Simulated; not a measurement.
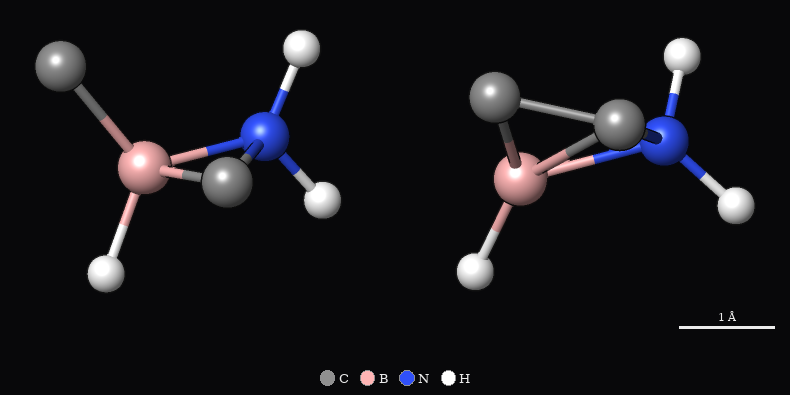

Two geometries of C$_{2}$H$_{3}$BN (multiplicity 2), drawn at one scale. One is the start of a relaxation, the other its converged end. A ball-and-stick model, seen at a tilt.

These are results of UKS PBE-D4/def2-SVP, not measurements. (force threshold 0.03 eV/Å; at most 250 steps)

Which geometry has the lower energy?

The right one is the relaxed one. After 12 accepted moves (13 points after the start) the energy has fallen by 651.8 kJ/mol. The largest force component goes from 16 to 0.027 eV/Å. The line search rejected the trial step at point 8 of the run, counted from 0. The largest move after the best rigid fit is that of a C atom, 0.68 Å. By element the largest moves are C 0.68 Å, H 0.63 Å, B 0.27 Å, N 0.13 Å. Near-neighbour distances that change, for instance: C–C 2.147 → 1.343 Å, B–C 1.237 → 1.718 Å, B–N 1.385 → 1.579 Å, C–N 1.460 → 1.532 Å. New bonds form: C–C (2.15 → 1.34 Å). Among the angles between lasting bonds that change: C–B–C 101.2° → 48.5°, C–B–H 101.0° → 146.0°, C–B–N 120.2° → 97.7°. Among other motions, torsion angles change about B–C by about 25°. The run took 32 s on 2 threads of Arm Neoverse V1, with other jobs on the host.
